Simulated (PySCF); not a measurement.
# NMR shielding calculation, with input and output: CH$_{3}$Cl$_{2}$FGe

- system: CH$_{3}$Cl$_{2}$FGe, SMILES [F][GeH2][CH](Cl)Cl
- method: GIAO PBE0/6-311G** NMR shielding, non-relativistic, gas phase (PySCF 2.14.0)

The geometry comes from this level: GFN2-xTB. It belongs to a series of runs on one base structure; here: PBE0/6-311G**; conv 1e-11. Figures and captions count atoms from 1; the log counts them from 0 in places.

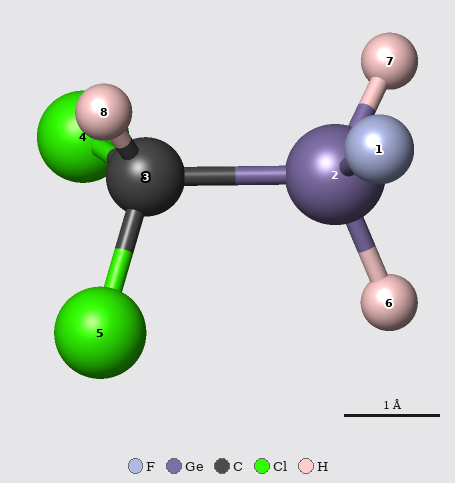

Figure 1. The structure as given in the input (ball-and-stick view, seen at a tilt; atoms are numbered from 1 in the order of the input). Sticks mark near contacts. Bond lengths as drawn: C–Cl 1.77 Å, C–Ge 2.00 Å, C–H 1.09 Å, F–Ge 1.74 Å and Ge–H 1.50 Å.

## The input
```
{"job": {"kind": "nmr", "xc": "PBE0", "basis": "6-311G**", "pop": true, "scf": {"conv": 1e-11}}, "charge": 0, "multiplicity": 1}
F      1.637133    -1.264352     0.689796
Ge     0.964093     0.240705     0.120747
C     -0.986466    -0.169571    -0.031737
Cl    -1.907906     1.338353     0.073550
Cl    -1.230937    -0.940969    -1.604742
H      1.606359     0.439172    -1.216640
H      1.306371     1.210518     1.217213
H     -1.379592    -0.844445     0.727247
```

The first line tells a small driver script what to run in PySCF; the rest is the geometry in Å.

Run on 1 CPU thread, shared host.

Command:
```bash
OMP_NUM_THREADS=1 python <driver script> task.json out
```

## The program's output
```
final grid: 75464 points
cycle   1  E = -3136.3455921795  dE = -1.507e+00  |g| = 1.700e+00  |ddm| = 2.451e+00
cycle   2  E = -3136.0782156928  dE =  2.674e-01  |g| = 1.803e+00  |ddm| = 1.552e+00
cycle   3  E = -3136.4381194325  dE = -3.599e-01  |g| = 5.531e-01  |ddm| = 1.308e+00
cycle   4  E = -3136.4830027184  dE = -4.488e-02  |g| = 1.624e-01  |ddm| = 3.605e-01
cycle   5  E = -3136.4854182437  dE = -2.416e-03  |g| = 2.407e-02  |ddm| = 8.430e-02
cycle   6  E = -3136.4854839362  dE = -6.569e-05  |g| = 8.044e-03  |ddm| = 1.971e-02
cycle   7  E = -3136.4854981412  dE = -1.421e-05  |g| = 2.646e-03  |ddm| = 8.252e-03
cycle   8  E = -3136.4854995174  dE = -1.376e-06  |g| = 4.072e-04  |ddm| = 2.025e-03
cycle   9  E = -3136.4854995575  dE = -4.013e-08  |g| = 6.611e-05  |ddm| = 4.810e-04
cycle  10  E = -3136.4854995584  dE = -9.031e-10  |g| = 2.048e-05  |ddm| = 7.614e-05
cycle  11  E = -3136.4854995585  dE = -9.368e-11  |g| = 3.352e-06  |ddm| = 2.071e-05
cycle  12  E = -3136.4854995585  dE = -9.095e-13  |g| = 1.681e-06  |ddm| = 5.449e-06
converged SCF energy = -3136.4854995585

GIAO shielding tensors (ppm)
atom      isotropic    diamagn.    paramagn.     s11        s22        s33       span
  0 F      408.687     469.193     -60.507    357.265    390.194    478.601    121.336
  1 Ge    1317.124    2753.147   -1436.023   1227.290   1331.496   1392.586    165.296
  2 C      118.495     245.724    -127.229     77.838    133.245    144.400     66.562
  3 Cl     759.094    1144.459    -385.365    475.785    772.804   1028.693    552.908
  4 Cl     724.926    1144.590    -419.664    471.498    700.232   1003.050    531.552
  5 H       26.461      27.462      -1.001     20.460     22.024     36.900     16.440
  6 H       26.200      27.529      -1.329     19.526     21.636     37.439     17.913
  7 H       26.370      27.903      -1.533     22.131     26.194     30.786      8.655
```

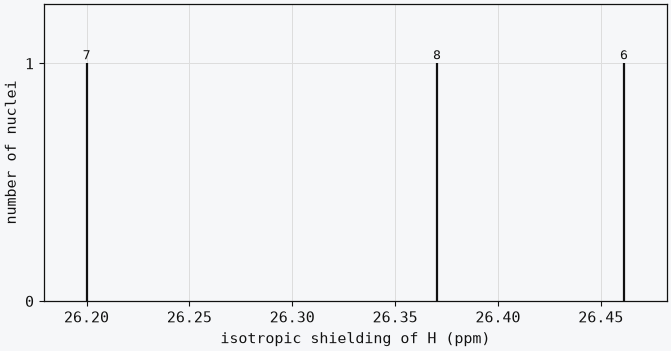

Figure 2. Isotropic shieldings of the hydrogen nuclei in this fixed geometry, labelled by atom number; shielding grows to the right, so chemical shift grows to the left. The least shielded is H7 (26.2 ppm), the most shielded H6 (26.5 ppm).

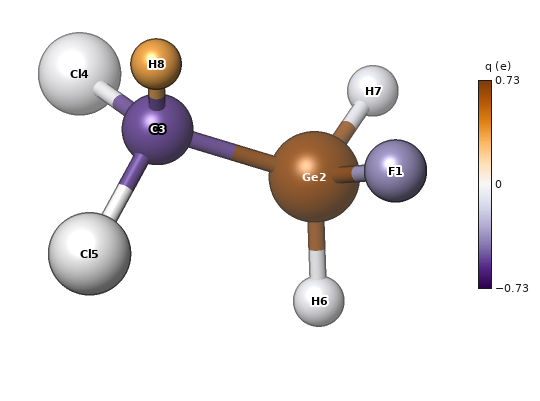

Figure 3. ESP-fitted charges, as the colour of each atom (ball-and-stick view, seen at a tilt; atoms are numbered from 1 in the order of the input). By element: F −0.35, Ge +0.69, C −0.53, Cl −0.03 to −0.01 and H −0.06 to +0.34 e.

## Summary

- outcome: converged
- total energy: −3136.485500 hartree
- HOMO: −8.45 eV
- LUMO: −0.68 eV
- dipole moment: 1.53 D
- isotropic shielding, F: 408.7 ppm
- isotropic shielding, Ge: 1317.1 ppm
- isotropic shielding, C: 118.5 ppm
- isotropic shielding, Cl: 724.9 to 759.1 ppm
- isotropic shielding, H: 26.2 to 26.5 ppm
- wall time: 14 s
- peak memory: 0.68 GiB

## Notes

Settings chosen away from the usual ones: PBE0/6-311G**; conv 1e-11. Spin–orbit coupling is left out, which matters for the heavy atoms.

Hardware used: one thread of Intel Xeon Platinum 8488C. The machine was shared with other jobs.
